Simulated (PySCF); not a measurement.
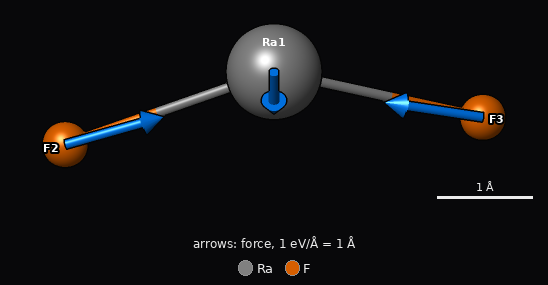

Starting geometry of RaF₂ with the computed forces as blue arrows. A ball-and-stick model, seen from a free direction.

Theory: RKS PBE0, Ra CRENBL with ECP78, F def2-SVP; non-relativistic Hamiltonian with scalar-relativistic core potentials; density fitting (PySCF 2.14.0). Set-up: symmetry kept (C2v).

> Is this structure relaxed? If not, where do the atoms go?

It isn't relaxed: the largest force vector, on F atoms, is 1.12 eV/Å. The final displacements follow the starting forces only in part (cosine between the two patterns 0.47). Over 8 geometry steps the energy falls by 0.200 eV. Largest force component: 1.1 eV/Å at the start, 0.0026 eV/Å at the end. The largest moves after the best rigid fit, 0.37 Å, are those of F2 and F3. Largest moves by element: F 0.37 Å, Ra 0.24 Å. Some distances before and after: Ra1–F2 2.417 → 2.298 Å. Bond angles that change, for instance: F2–Ra1–F3 131.8° → 108.1°. Cost: 8 s on 2 threads of Arm Neoverse V2 (shared host), peak memory 0.38 GiB.
